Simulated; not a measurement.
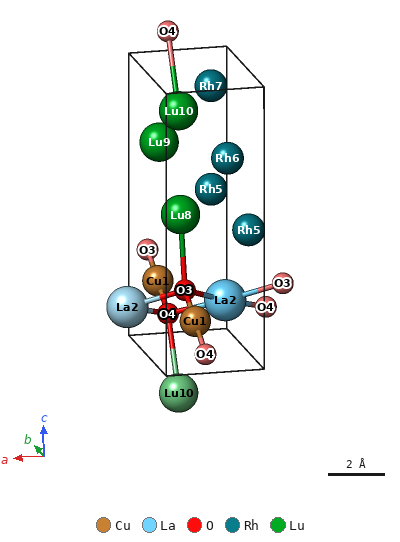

The input geometry (ball-and-stick view of the cell of the calculation, seen slightly off an axis; neighbours outside the cell are drawn fainter; atoms are numbered from 1 in the order of the input).

**Geometry relaxation, with input and output: LaLu₃CuRh₃O₂ (part 1 of 4)**

LaLu₃CuRh₃O₂ (interface cell, 10 atoms in the cell), computed with DFT with PBE, PAW plane waves, Ueff = 1.28 eV on Cu d, spin-polarised.

The structure is a generated stack of layers. Figures and captions count atoms from 1; the log counts them from 0 in places.

## The input
```yaml
crystal:
  lattice:
    - [3.628134, 0.006736, 0.000897]
    - [-0.010182, -5.478545, 0.004066]
    - [0.002611, -0.007831, 10.536079]
  atoms:
    - { symbol: Cu, position: [0.692699, 0.026817, 0.182546] }
    - { symbol: La, position: [0.194334, 0.530313, 0.172882] }
    - { symbol: O, position: [0.692685, 0.303486, 0.253064] }
    - { symbol: O, position: [0.696829, 0.745062, 0.106337] }
    - { symbol: Rh, position: [0.174535, 0.956953, 0.503975] }
    - { symbol: Rh, position: [0.200374, 0.453588, 0.686785] }
    - { symbol: Rh, position: [0.180704, 0.945399, 0.872513] }
    - { symbol: Lu, position: [0.685287, 0.440818, 0.50102] }
    - { symbol: Lu, position: [0.707476, 0.952728, 0.684363] }
    - { symbol: Lu, position: [0.704641, 0.441608, 0.869347] }
kpoints:
  mp_grid: { grid: [5, 4, 2], shift: [0.0, 0.0, 0.0] }
magnetization:
  spin_polarized: true
scf:
  occupations: { method: fermi_dirac }
  lower_state_search: "off"
hamiltonian:
  pseudopotentials: { kind: paw }
  xc: pbe
  hubbard:
    projectors: all-electron-ortho-atomic
    sites: [{ species: Cu, l: d, u_eff: 1.28 }]
basis:
  ecutwfc: 420
  fft_grid_basis: typed
relax:
  max_steps: 80
  cell: { p_target: 0.0 }
  f_tol: 0.03
output:
  forces: true
  stress: true
  eigenvalues: true
  populations: true
  elf: true
  write_potential: true
  volumetric_format: npy
  dos:
    e_range: [-12, 8]
    de: 0.05
    projected: { site_lists: { Cu: [Cu], La: [La], Lu: [Lu], O: [O], Rh: [Rh] } }
  write_density: true
  bader: false
checkpoint:
  read: saved_state
```

Machine: 2 threads of Intel Xeon (Emerald Rapids), 192 GiB of memory available, shared host.

Command:
```bash
dft run input.yaml --threads 2 --pin off --max-ram 4096MiB --backend cpu --events-out ev --progress --plain --runs-dir out
```

## Log
```
Warning: checkpoint.read: basis.xc_grid differs: saved 1, current 2 (points along each axis for each point of the dense box; where the key is left out runs that use forces, runs that use the stress, dielectric runs by a finite field, finite-displacement phonons, runs of phonons.displacement_patterns under a GGA or a meta-GGA, phonons by method: dfpt, dielectric runs by the response, runs on support functions, runs on PAW files under a meta-GGA or a hybrid on one, runs at kind: all_electron or under a hybrid on a GGA, runs under a text's formulas of a gradient, and runs on PAW files that evaluate rPW86 or Becke's exchange or LYP's correlation can take a finer level, which can go by the root key accuracy; a number is taken as typed: the saved number, typed, holds this deck to the state's level, where the deck is accepted there); the SCF iterates at this deck's level from the saved density; a trajectory continued from that state goes on on another energy surface; basis.xc_grid: 1, typed and accepted, keeps it on the saved one
Cu: projections on atomic orbitals take those of the free atom [Ne] 3s2 3p6 3d10 4s1, of charge +0.00 (hamiltonian.pseudopotentials.projection_atoms); the dataset's partial waves leave at most 2.0e-6 of an orbital's norm unspanned inside its sphere
La: projections on atomic orbitals take those of the free atom [Kr 4d10] 4f0 5s2 5p6 5d1 6s2, of charge +0.00 (hamiltonian.pseudopotentials.projection_atoms); the dataset's partial waves leave at most 1.9e-5 of an orbital's norm unspanned inside its sphere
O: projections on atomic orbitals take those of the free atom [He] 2s2 2p4, of charge +0.00 (hamiltonian.pseudopotentials.projection_atoms); the dataset's partial waves leave at most 1.9e-8 of an orbital's norm unspanned inside its sphere
Rh: projections on atomic orbitals take those of the free atom [Ar 3d10] 4s2 4p6 4d8 5s1, of charge +0.00 (hamiltonian.pseudopotentials.projection_atoms); the dataset's partial waves leave at most 8.9e-6 of an orbital's norm unspanned inside its sphere
Lu: projections on atomic orbitals take those of the free atom [Kr 4d10] 4f14 5s2 5p6 5d1 6s2, of charge +0.00 (hamiltonian.pseudopotentials.projection_atoms); the dataset's partial waves leave at most 5.1e-5 of an orbital's norm unspanned inside its sphere
Engine: dft, x86_64-unknown-linux-gnu
Pseudopotentials: kind: paw
Pseudopotential: Cu, paw, valence charge 19, recommended cutoff 420 eV (normal), Cu.paw
Pseudopotential: La, paw, valence charge 11, recommended cutoff 420 eV (normal), La.paw
Pseudopotential: O, paw, valence charge 6, recommended cutoff 420 eV (normal), O.paw
Pseudopotential: Rh, paw, valence charge 17, recommended cutoff 420 eV (normal), Rh.paw
Pseudopotential: Lu, paw, valence charge 25, recommended cutoff 420 eV (normal), Lu.paw
Functional definition: PBE
  parameter kappa = 0.804
  parameter beta = 0.06672455060314922
  exchange = pbe_x(kappa = kappa, mu = beta*pi^2/3)
  correlation = pbe_c(beta = beta)
Crystal: 10 atoms, lattice volume = 209.424 Å³
Basis set: ecut = 420 eV, 4067 PW (Γ), exchange–correlation on 50×80×144 points (8 copies of the dense FFT grid, shifted against one another)
Bands: 101, of which v1, the nominal top of the filled ones, is band 84 counted from 1 (83 counted from 0)
Symmetry: 1 space group operations
Space group: P1 (ITA 1), of the structure as read, at distance tolerance 5.9e-5 Å
k-points: 22 of 40 (time reversal used)
Non-local potential: Cu, projectors of the file, l = 0: 3, l = 1: 2, l = 2: 3, l = 3: 1
Non-local potential: La, projectors of the file, l = 0: 3, l = 1: 2, l = 2: 2, l = 3: 3
Non-local potential: O, projectors of the file, l = 0: 2, l = 1: 2, l = 2: 1
Non-local potential: Rh, projectors of the file, l = 0: 3, l = 1: 2, l = 2: 2, l = 3: 1
Non-local potential: Lu, projectors of the file, l = 0: 3, l = 1: 2, l = 2: 2, l = 3: 3
PAW form: soft (Blöchl's): semilocal exchange-correlation on the pseudo side does not see the compensation charge
PAW one-centre angular grid: Cu, 590 points (default); XC on 64 Gauss nodes
PAW one-centre angular grid: La, 590 points (default); XC on 64 Gauss nodes
PAW one-centre angular grid: O, 110 points (default); XC on 64 Gauss nodes
PAW one-centre angular grid: Rh, 590 points (default); XC on 64 Gauss nodes
PAW one-centre angular grid: Lu, 590 points (default); XC on 64 Gauss nodes
Initial density: read from a saved state, or passed on in memory by an earlier SCF of this step, an earlier step, the calling program or the single point that the run made first
Initial wavefunctions: pseudopotential atomic-orbital guess
Functional: x = pbe(κ = 0.804, μ = 0.2195149727645171), c = pbe(β = 0.06672455060314922)
iter 1 solved again at ethr=6.92e-6 eV; its pass at ethr=3.10e-3 eV (dr2=1.16e-2 eV) is discarded
SCF iter   1: F=—  HF=-77419.545431 eV  |F-HF|=—  |Δ(HF+E_count)|=         —  Δρ=4.01e-3 (↑4.01e-3 ↓4.01e-3)  dr2=1.12e-2  dr2_m=0.00e0  M=0.000 μB ∫|m|=0.000 μB  β_m=0.30  ethr=6.92e-6  ⟨swp⟩=3.0  Hψ=15017  notcnv=0
preconditioner: auto → Kerker (q_TF=auto, 2.630 Å⁻¹)  [metal: Δε(μ)=0.035 eV  Ē_g=10.185 eV  σ=0.100 eV  W_gap=0.09  n_scr=66 (ndim 8)  ℏωp=29.0 eV  f_vac=0.032  D(μ)=4.26/eV (n_scr^D=22)]
spin=Collinear: Kerker preconditioning applied to the charge; magnetization (m = ρ↑ − ρ↓) channel mixes plain (no charge-response kernel on spin).
SCF iter   2: F=—  HF=-77419.648218 eV  |F-HF|=—  |Δ(HF+E_count)|=   1.03e-1  Δρ=2.87e-3 (↑2.87e-3 ↓2.87e-3)  dr2=5.69e-3  dr2_m=0.00e0  M=0.000 μB ∫|m|=0.000 μB  β_m=0.54  ethr=6.66e-6  ⟨swp⟩=2.0  Hψ=3263  notcnv=0
SCF iter   3: F=—  HF=-77419.732880 eV  |F-HF|=—  |Δ(HF+E_count)|=   8.47e-2  Δρ=1.27e-3 (↑1.27e-3 ↓1.27e-3)  dr2=2.54e-3  dr2_m=0.00e0  M=0.000 μB ∫|m|=0.000 μB  β_m=0.71  ethr=3.39e-6  ⟨swp⟩=2.0  Hψ=3740  notcnv=0
SCF iter   4: F=—  HF=-77419.751749 eV  |F-HF|=—  |Δ(HF+E_count)|=   1.89e-2  Δρ=4.12e-4 (↑4.12e-4 ↓4.12e-4)  dr2=1.11e-3  dr2_m=0.00e0  M=0.000 μB ∫|m|=0.000 μB  β_m=0.62  ethr=1.51e-6  ⟨swp⟩=2.0  Hψ=4075  notcnv=0
SCF iter   5: F=—  HF=-77419.752174 eV  |F-HF|=—  |Δ(HF+E_count)|=   4.24e-4  Δρ=2.65e-4 (↑2.65e-4 ↓2.65e-4)  dr2=8.60e-4  dr2_m=0.00e0  M=0.000 μB ∫|m|=0.000 μB  β_m=0.49  ethr=6.59e-7  ⟨swp⟩=3.0  Hψ=4481  notcnv=0
SCF iter   6: F=—  HF=-77419.752127 eV  |F-HF|=—  |Δ(HF+E_count)|=   4.64e-5  Δρ=1.35e-4 (↑1.35e-4 ↓1.35e-4)  dr2=3.89e-4  dr2_m=0.00e0  M=0.000 μB ∫|m|=0.000 μB  β_m=0.45  ethr=5.12e-7  ⟨swp⟩=2.0  Hψ=3153  notcnv=0
SCF iter   7: F=—  HF=-77419.752097 eV  |F-HF|=—  |Δ(HF+E_count)|=   3.01e-5  Δρ=6.12e-5 (↑6.12e-5 ↓6.12e-5)  dr2=1.36e-4  dr2_m=0.00e0  M=0.000 μB ∫|m|=0.000 μB  β_m=0.49  ethr=2.31e-7  ⟨swp⟩=1.8  Hψ=2451  notcnv=0
SCF iter   8: F=—  HF=-77419.752087 eV  |F-HF|=—  |Δ(HF+E_count)|=   9.70e-6  Δρ=3.30e-5 (↑3.30e-5 ↓3.30e-5)  dr2=2.84e-5  dr2_m=0.00e0  M=0.000 μB ∫|m|=0.000 μB  β_m=0.60  ethr=8.08e-8  ⟨swp⟩=2.0  Hψ=3589  notcnv=0
SCF iter   9: F=—  HF=-77419.751791 eV  |F-HF|=—  |Δ(HF+E_count)|=   2.96e-4  Δρ=2.13e-5 (↑2.13e-5 ↓2.13e-5)  dr2=7.14e-6  dr2_m=0.00e0  M=0.000 μB ∫|m|=0.000 μB  β_m=0.63  ethr=1.69e-8  ⟨swp⟩=2.0  Hψ=3822  notcnv=0
SCF iter  10: F=—  HF=-77419.751791 eV  |F-HF|=—  |Δ(HF+E_count)|=   5.30e-7  Δρ=1.51e-5 (↑1.51e-5 ↓1.51e-5)  dr2=3.38e-6  dr2_m=0.00e0  M=0.000 μB ∫|m|=0.000 μB  β_m=0.56  ethr=4.25e-9  ⟨swp⟩=2.0  Hψ=3905  notcnv=0
SCF iter  11: F=—  HF=-77419.751790 eV  |F-HF|=—  |Δ(HF+E_count)|=   5.07e-7  Δρ=7.02e-6 (↑7.02e-6 ↓7.02e-6)  dr2=9.77e-7  dr2_m=0.00e0  M=0.000 μB ∫|m|=0.000 μB  β_m=0.64  ethr=2.01e-9  ⟨swp⟩=2.0  Hψ=3820  notcnv=0
SCF iter  12: F=—  HF=-77419.751790 eV  |F-HF|=—  |Δ(HF+E_count)|=   4.74e-8  Δρ=7.48e-6 (↑7.48e-6 ↓7.48e-6)  dr2=5.49e-7  dr2_m=0.00e0  M=0.000 μB ∫|m|=0.000 μB  β_m=0.62  ethr=5.82e-10  ⟨swp⟩=2.0  Hψ=3665  notcnv=0
SCF iter  13: F=—  HF=-77419.751790 eV  |F-HF|=—  |Δ(HF+E_count)|=   3.52e-8  Δρ=4.35e-6 (↑4.35e-6 ↓4.35e-6)  dr2=2.57e-7  dr2_m=0.00e0  M=0.000 μB ∫|m|=0.000 μB  β_m=0.57  ethr=3.27e-10  ⟨swp⟩=2.0  Hψ=2934  notcnv=0
SCF iter  14: F=-77419.751790 eV  HF=-77419.751790 eV  |F-HF|=4.21e-8  |Δ(HF+E_count)|=   1.29e-8  Δρ=2.49e-6 (↑2.49e-6 ↓2.49e-6)  dr2=5.51e-8  dr2_m=0.00e0  M=0.000 μB ∫|m|=0.000 μB  ethr=5.95e-11  ⟨swp⟩=11.2  Hψ=21302  notcnv=0
SCF 1 converged in 14 iterations: F = -77419.751790 eV  dr2 = 5.51e-8
  greatest PAW one-centre occupation: 1.000 electrons in one spin orbital (limit 2), on the Cu atom at site 0 (counted from 0), in its partial waves of l = 0
relax step   1: F+E_penalty+E_count = -77419.75179012 eV  Δ(F+E_penalty+E_count) = +0.000e0 eV  max|allowed force component| = 2.801e0 eV/Å  Δτ_max = 0.0000 Å  P = +0.896 GPa  Ω = 209.424 Å³  (14 SCF iters, dr2 threshold 1.00e-7 eV, accepted)
Crystal: 10 atoms, lattice volume = 202.261 Å³
Basis set: ecut = 420 eV, 3943 PW (Γ), exchange–correlation on 50×80×144 points (8 copies of the dense FFT grid, shifted against one another)
Initial density: handed on by an earlier stage of this run
Initial wavefunctions: those handed on with the density
iter 1 solved again at ethr=1.77e-3 eV; its pass at ethr=3.10e-3 eV (dr2=2.98e0 eV) is discarded
SCF iter   1: F=—  HF=-77421.471794 eV  |F-HF|=—  |Δ(HF+E_count)|=         —  Δρ=1.24e-2 (↑1.24e-2 ↓1.24e-2)  dr2=2.96e0  dr2_m=0.00e0  M=0.000 μB ∫|m|=0.000 μB  β_m=0.30  ethr=1.77e-3  ⟨swp⟩=1.9  Hψ=17205  notcnv=0
preconditioner: auto → Kerker (q_TF=auto, 2.645 Å⁻¹)  [metal: Δε(μ)=0.053 eV  Ē_g=10.119 eV  σ=0.100 eV  W_gap=0.13  n_scr=64 (ndim 8)  ℏωp=29.5 eV  f_vac=0.010  D(μ)=4.16/eV (n_scr^D=22)]
spin=Collinear: Kerker preconditioning applied to the charge; magnetization (m = ρ↑ − ρ↓) channel mixes plain (no charge-response kernel on spin).
SCF iter   2: F=—  HF=-77421.251003 eV  |F-HF|=—  |Δ(HF+E_count)|=   2.21e-1  Δρ=7.24e-3 (↑7.24e-3 ↓7.24e-3)  dr2=1.08e0  dr2_m=0.00e0  M=0.000 μB ∫|m|=0.000 μB  β_m=0.43  ethr=1.76e-3  ⟨swp⟩=3.7  Hψ=3003  notcnv=0
SCF iter   3: F=—  HF=-77421.160719 eV  |F-HF|=—  |Δ(HF+E_count)|=   9.03e-2  Δρ=3.40e-3 (↑3.40e-3 ↓3.40e-3)  dr2=2.39e-1  dr2_m=0.00e0  M=0.000 μB ∫|m|=0.000 μB  β_m=0.54  ethr=6.45e-4  ⟨swp⟩=3.4  Hψ=4663  notcnv=0  defer=38
SCF iter   4: F=—  HF=-77421.144097 eV  |F-HF|=—  |Δ(HF+E_count)|=   1.66e-2  Δρ=2.16e-3 (↑2.16e-3 ↓2.16e-3)  dr2=1.30e-1  dr2_m=0.00e0  M=0.000 μB ∫|m|=0.000 μB  β_m=0.58  ethr=1.42e-4  ⟨swp⟩=3.2  Hψ=4546  notcnv=0  defer=40
SCF iter   5: F=—  HF=-77421.137813 eV  |F-HF|=—  |Δ(HF+E_count)|=   6.28e-3  Δρ=1.80e-3 (↑1.80e-3 ↓1.80e-3)  dr2=4.03e-2  dr2_m=0.00e0  M=0.000 μB ∫|m|=0.000 μB  β_m=0.52  ethr=7.73e-5  ⟨swp⟩=3.2  Hψ=4554  notcnv=0  defer=40
SCF iter   6: F=—  HF=-77421.132122 eV  |F-HF|=—  |Δ(HF+E_count)|=   5.69e-3  Δρ=9.41e-4 (↑9.41e-4 ↓9.41e-4)  dr2=7.18e-3  dr2_m=0.00e0  M=0.000 μB ∫|m|=0.000 μB  β_m=0.53  ethr=2.40e-5  ⟨swp⟩=2.9  Hψ=4667  notcnv=0  defer=37
SCF iter   7: F=—  HF=-77421.131170 eV  |F-HF|=—  |Δ(HF+E_count)|=   9.52e-4  Δρ=4.66e-4 (↑4.66e-4 ↓4.66e-4)  dr2=3.19e-3  dr2_m=0.00e0  M=0.000 μB ∫|m|=0.000 μB  β_m=0.49  ethr=4.27e-6  ⟨swp⟩=3.3  Hψ=5265  notcnv=0  defer=37
SCF iter   8: F=—  HF=-77421.131001 eV  |F-HF|=—  |Δ(HF+E_count)|=   1.69e-4  Δρ=3.21e-4 (↑3.21e-4 ↓3.21e-4)  dr2=1.62e-3  dr2_m=0.00e0  M=0.000 μB ∫|m|=0.000 μB  β_m=0.57  ethr=1.90e-6  ⟨swp⟩=2.5  Hψ=4333  notcnv=0  defer=37
SCF iter   9: F=—  HF=-77421.131011 eV  |F-HF|=—  |Δ(HF+E_count)|=   1.02e-5  Δρ=2.52e-4 (↑2.52e-4 ↓2.52e-4)  dr2=9.85e-4  dr2_m=0.00e0  M=0.000 μB ∫|m|=0.000 μB  β_m=0.56  ethr=9.64e-7  ⟨swp⟩=2.7  Hψ=4570  notcnv=0  defer=37
SCF iter  10: F=—  HF=-77421.130632 eV  |F-HF|=—  |Δ(HF+E_count)|=   3.79e-4  Δρ=9.98e-5 (↑9.98e-5 ↓9.98e-5)  dr2=1.88e-4  dr2_m=0.00e0  M=0.000 μB ∫|m|=0.000 μB  β_m=0.51  ethr=5.86e-7  ⟨swp⟩=2.6  Hψ=4300  notcnv=0  defer=37
SCF iter  11: F=—  HF=-77421.130614 eV  |F-HF|=—  |Δ(HF+E_count)|=   1.84e-5  Δρ=4.60e-5 (↑4.60e-5 ↓4.60e-5)  dr2=6.41e-5  dr2_m=0.00e0  M=0.000 μB ∫|m|=0.000 μB  β_m=0.68  ethr=1.12e-7  ⟨swp⟩=2.5  Hψ=4137  notcnv=0  defer=37
SCF iter  12: F=—  HF=-77421.130612 eV  |F-HF|=—  |Δ(HF+E_count)|=   1.92e-6  Δρ=4.83e-5 (↑4.83e-5 ↓4.83e-5)  dr2=4.44e-5  dr2_m=0.00e0  M=0.000 μB ∫|m|=0.000 μB  β_m=0.64  ethr=3.81e-8  ⟨swp⟩=2.3  Hψ=3710  notcnv=0  defer=37
SCF iter  13: F=—  HF=-77421.130609 eV  |F-HF|=—  |Δ(HF+E_count)|=   3.03e-6  Δρ=2.63e-5 (↑2.63e-5 ↓2.63e-5)  dr2=1.03e-5  dr2_m=0.00e0  M=0.000 μB ∫|m|=0.000 μB  β_m=0.57  ethr=2.64e-8  ⟨swp⟩=2.6  Hψ=4096  notcnv=0  defer=37
SCF iter  14: F=—  HF=-77421.130607 eV  |F-HF|=—  |Δ(HF+E_count)|=   1.48e-6  Δρ=1.10e-5 (↑1.10e-5 ↓1.10e-5)  dr2=1.81e-6  dr2_m=0.00e0  M=0.000 μB ∫|m|=0.000 μB  β_m=0.64  ethr=6.14e-9  ⟨swp⟩=2.5  Hψ=4524  notcnv=0  defer=37
iter 15 did not close the SCF: its close was put off until two iterations running show no level that it waits for move by more than its bar (scf_convergence_deferred on its scf_iter line)
SCF iter  15: F=-77421.130607 eV  HF=-77421.130608 eV  |F-HF|=5.44e-7  |Δ(HF+E_count)|=   1.83e-7  Δρ=8.06e-6 (↑8.06e-6 ↓8.06e-6)  dr2=7.93e-7  dr2_m=0.00e0  M=0.000 μB ∫|m|=0.000 μB  β_m=0.63  ethr=5.95e-10  ⟨swp⟩=24.7  Hψ=32642  notcnv=0
iter 16 did not close the SCF: its close was put off until two iterations running show no level that it waits for move by more than its bar (scf_convergence_deferred on its scf_iter line)
SCF iter  16: F=-77421.130607 eV  HF=-77421.130608 eV  |F-HF|=3.43e-7  |Δ(HF+E_count)|=   1.67e-8  Δρ=5.41e-6 (↑5.41e-6 ↓5.41e-6)  dr2=4.19e-7  dr2_m=0.00e0  M=0.000 μB ∫|m|=0.000 μB  β_m=0.57  ethr=4.72e-10  ⟨swp⟩=12.7  Hψ=25820  notcnv=0
SCF iter  17: F=-77421.130608 eV  HF=-77421.130608 eV  |F-HF|=1.02e-7  |Δ(HF+E_count)|=   2.71e-8  Δρ=3.65e-6 (↑3.65e-6 ↓3.65e-6)  dr2=1.39e-7  dr2_m=0.00e0  M=0.000 μB ∫|m|=0.000 μB  ethr=2.49e-10  ⟨swp⟩=12.5  Hψ=24760  notcnv=0
SCF 2 converged in 17 iterations: F = -77421.130608 eV  dr2 = 1.39e-7
relax step   2: F+E_penalty+E_count = -77421.13060753 eV  Δ(F+E_penalty+E_count) = -1.379e0 eV  max|allowed force component| = 2.151e0 eV/Å  Δτ_max = 0.1948 Å  P = -0.301 GPa  Ω = 202.261 Å³  energy of the carried Pulay correction = +7.210e-3 eV  (17 SCF iters, dr2 threshold 1.00e-6 eV, accepted)
[... from here on the SCF iterations and repeated set-up lines of each step are left out, up to the last step ...]
SCF 3 converged in 14 iterations: F = -77422.099100 eV  dr2 = 7.32e-7
relax step   3: F+E_penalty+E_count = -77422.09910043 eV  Δ(F+E_penalty+E_count) = -9.685e-1 eV  max|allowed force component| = 1.422e0 eV/Å  Δτ_max = 0.1913 Å  P = +1.022 GPa  Ω = 193.419 Å³  energy of the carried Pulay correction = +1.646e-2 eV  (14 SCF iters, dr2 threshold 1.00e-6 eV, accepted)
SCF 4 converged in 14 iterations: F = -77422.710126 eV  dr2 = 6.00e-7
relax step   4: F+E_penalty+E_count = -77422.71012599 eV  Δ(F+E_penalty+E_count) = -6.110e-1 eV  max|allowed force component| = 1.094e0 eV/Å  Δτ_max = 0.2000 Å  P = +0.848 GPa  Ω = 193.136 Å³  energy of the carried Pulay correction = +1.677e-2 eV  (14 SCF iters, dr2 threshold 1.00e-6 eV, accepted)
SCF 5 converged in 14 iterations: F = -77423.139942 eV  dr2 = 6.23e-7
relax step   5: F+E_penalty+E_count = -77423.13994159 eV  Δ(F+E_penalty+E_count) = -4.298e-1 eV  max|allowed force component| = 9.590e-1 eV/Å  Δτ_max = 0.1970 Å  P = +1.003 GPa  Ω = 192.620 Å³  energy of the carried Pulay correction = +1.732e-2 eV  (14 SCF iters, dr2 threshold 1.00e-6 eV, accepted)
SCF 6 converged in 14 iterations: F = -77423.451513 eV  dr2 = 7.48e-7
relax step   6: F+E_penalty+E_count = -77423.45151314 eV  Δ(F+E_penalty+E_count) = -3.116e-1 eV  max|allowed force component| = 7.426e-1 eV/Å  Δτ_max = 0.2000 Å  P = +0.084 GPa  Ω = 192.850 Å³  energy of the carried Pulay correction = +1.707e-2 eV  (14 SCF iters, dr2 threshold 1.00e-6 eV, accepted)
SCF 7 converged in 14 iterations: F = -77423.668813 eV  dr2 = 6.97e-7
relax step   7: F+E_penalty+E_count = -77423.66881260 eV  Δ(F+E_penalty+E_count) = -2.173e-1 eV  max|allowed force component| = 7.888e-1 eV/Å  Δτ_max = 0.1969 Å  P = -0.381 GPa  Ω = 191.079 Å³  energy of the carried Pulay correction = +1.898e-2 eV  (14 SCF iters, dr2 threshold 1.00e-6 eV, accepted)
SCF 8 converged in 15 iterations: F = -77423.882060 eV  dr2 = 3.23e-7
relax step   8: F+E_penalty+E_count = -77423.88205967 eV  Δ(F+E_penalty+E_count) = -2.132e-1 eV  max|allowed force component| = 7.760e-1 eV/Å  Δτ_max = 0.1954 Å  P = -0.257 GPa  Ω = 186.967 Å³  energy of the carried Pulay correction = +2.348e-2 eV  (15 SCF iters, dr2 threshold 1.00e-6 eV, accepted)
SCF 9 converged in 16 iterations: F = -77424.143477 eV  dr2 = 8.70e-8
relax step   9: F+E_penalty+E_count = -77424.14347689 eV  Δ(F+E_penalty+E_count) = -2.614e-1 eV  max|allowed force component| = 8.625e-1 eV/Å  Δτ_max = 0.1948 Å  P = -0.380 GPa  Ω = 183.981 Å³  energy of the carried Pulay correction = +2.680e-2 eV  (16 SCF iters, dr2 threshold 1.00e-6 eV, accepted)
SCF 10 converged in 15 iterations: F = -77424.403595 eV  dr2 = 3.50e-7
```

Cost: the run behind this (10 atoms in its input) took 12 min of wall time on 2 threads of Intel Xeon Platinum 8559C (Emerald Rapids). The machine was shared, and the program was a development build.
